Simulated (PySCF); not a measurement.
Run report: C₅H₅NO, excited-state calculation

System: C₅H₅NO.
Method: TDDFT PBE0/def2-SVPD, vertical, gas phase, core orbitals frozen in the response (PySCF 2.14.0).

The geometry comes from this level: GFN2-xTB.

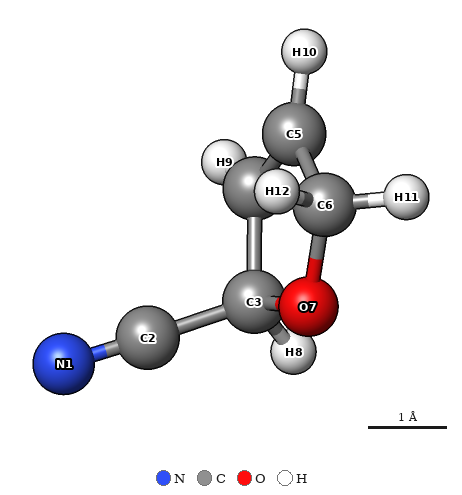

**Figure 1.** The structure (ball-and-stick view, seen at a tilt; atoms are numbered from 1 in the order of the input). Bond lengths as drawn: C–C 1.32 to 1.51 Å, C–H 1.07 to 1.10 Å, C–N 1.14 Å and C–O 1.42 Å.

The input:
```
{"job": {"kind": "uv", "xc": "PBE0", "basis": "def2-SVPD", "nstates": 6, "ntriplets": 2}, "charge": 0, "multiplicity": 1}
N     -2.915460     0.521481     0.891866
C     -2.029345     0.253328     0.222669
C     -0.873283    -0.078447    -0.603763
C      0.174922     0.999416    -0.466933
C      1.233337     0.493592     0.139960
C      1.001500    -0.954127     0.444099
O     -0.241866    -1.272245    -0.162697
H     -1.222034    -0.218946    -1.638606
H      0.002841     2.002673    -0.805364
H      2.144668     0.994012     0.405739
H      1.771534    -1.607912     0.018400
H      0.954385    -1.133510     1.528601
```

The first line tells a small driver script what to run in PySCF; the rest is the geometry in Å.

Run on 1 CPU thread, shared host.

Run as:
```bash
OMP_NUM_THREADS=1 python <driver script> task.json out
```

Log:
```
coarse grid: 10680 points
cycle   1  E = -322.7222870964  dE =  1.142e+00  |g| = 6.220e-01  |ddm| = 5.298e+00
cycle   2  E = -322.5308877366  dE =  1.914e-01  |g| = 1.152e+00  |ddm| = 2.248e+00
cycle   3  E = -322.7987743707  dE = -2.679e-01  |g| = 1.795e-01  |ddm| = 1.555e+00
cycle   4  E = -322.8047050950  dE = -5.931e-03  |g| = 7.889e-02  |ddm| = 2.627e-01
cycle   5  E = -322.8059318053  dE = -1.227e-03  |g| = 1.648e-02  |ddm| = 1.099e-01
cycle   6  E = -322.8059921720  dE = -6.037e-05  |g| = 3.841e-03  |ddm| = 3.148e-02
cycle   7  E = -322.8059955753  dE = -3.403e-06  |g| = 7.090e-04  |ddm| = 9.052e-03
final grid: 105104 points
cycle   8  E = -322.8573361269  dE = -1.986e-05  |g| = 9.989e-03  |ddm| = 1.130e-01
cycle   9  E = -322.8573140936  dE =  2.203e-05  |g| = 1.485e-02  |ddm| = 3.102e-02
cycle  10  E = -322.8573561829  dE = -4.209e-05  |g| = 1.238e-03  |ddm| = 1.804e-02
cycle  11  E = -322.8573565398  dE = -3.569e-07  |g| = 2.889e-04  |ddm| = 2.187e-03
cycle  12  E = -322.8573565495  dE = -9.683e-09  |g| = 2.042e-04  |ddm| = 6.261e-04
cycle  13  E = -322.8573565582  dE = -8.635e-09  |g| = 3.139e-05  |ddm| = 2.566e-04
cycle  14  E = -322.8573565584  dE = -2.008e-10  |g| = 1.250e-05  |ddm| = 8.041e-05
```

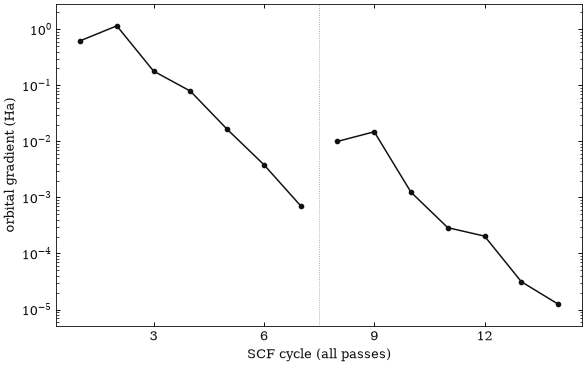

**Figure 2.** Convergence of the self-consistent field: orbital gradient against the SCF cycle. The dotted line marks the change from a coarse to the final integration grid. The first 7 cycles use a coarse grid, the final grid takes over at cycle 8, and the field converges after 14 cycles in all.

```
converged SCF energy = -322.8573565584

Static polarisability (au): isotropic 61.784, principal 51.219 55.911 78.223

Singlet excitations
state   eV       nm        f      main configurations
  1   6.1724    200.9   0.05293   H->L 0.85, H-1->L 0.11
  2   6.6851    185.5   0.01163   H->L+1 0.93
  3   7.2302    171.5   0.00891   H->L+2 0.82, H-1->L 0.11
  4   7.3215    169.3   0.03599   H-1->L+1 0.27, H-2->L 0.19, H-2->L+1 0.17
  5   7.5422    164.4   0.07234   H-1->L 0.30, H->L+3 0.25, H-2->L 0.16
  6   7.5985    163.2   0.00605   H-1->L+1 0.42, H-2->L 0.28, H->L+3 0.20

Triplet excitations (Tamm-Dancoff, eV): 4.3501 6.1172
```

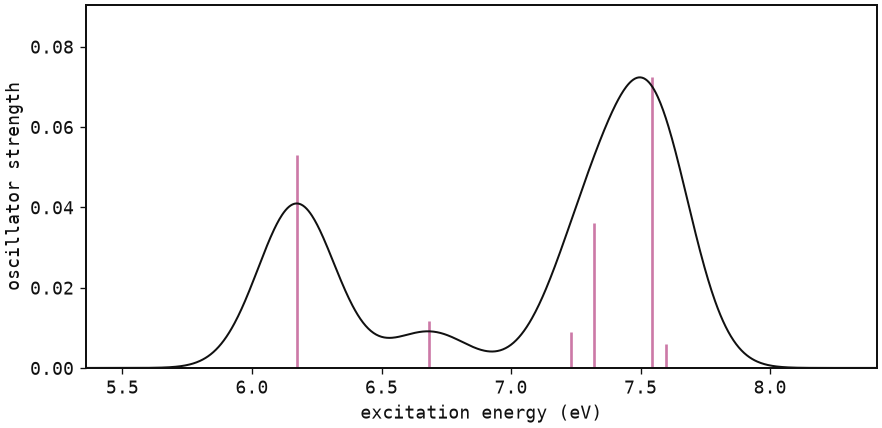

**Figure 3.** Computed excitations as sticks (degenerate states added up, dark ones marked on the axis), with a Gaussian envelope of 0.35 eV full width at half maximum, scaled to the tallest. Of the 6 states the lowest lies at 6.17 eV (f = 0.053); the strongest line is at 7.54 eV, or 164 nm (f = 0.072).

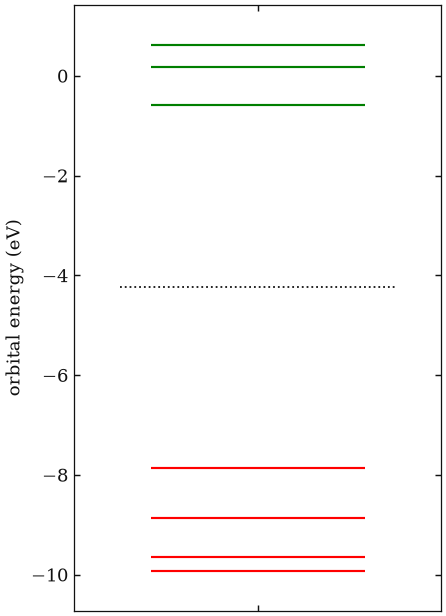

**Figure 4.** Orbital energies near the frontier; the dotted line parts filled from empty levels, and levels within 0.02 eV of each other stand side by side. Highest filled −7.87 eV, lowest empty −0.59 eV, 7.28 eV apart.

Results in brief:

- outcome: converged
- total energy: −322.857357 hartree
- HOMO: −7.87 eV
- LUMO: −0.59 eV
- dipole moment: 4.43 D
- mean polarisability: 61.78 a.u.
- lowest singlet excitation: 6.17 eV
- wall time: 17 s
- peak memory: 0.75 GiB

Hardware used: one thread of Arm Neoverse V2. The machine was shared with other jobs.
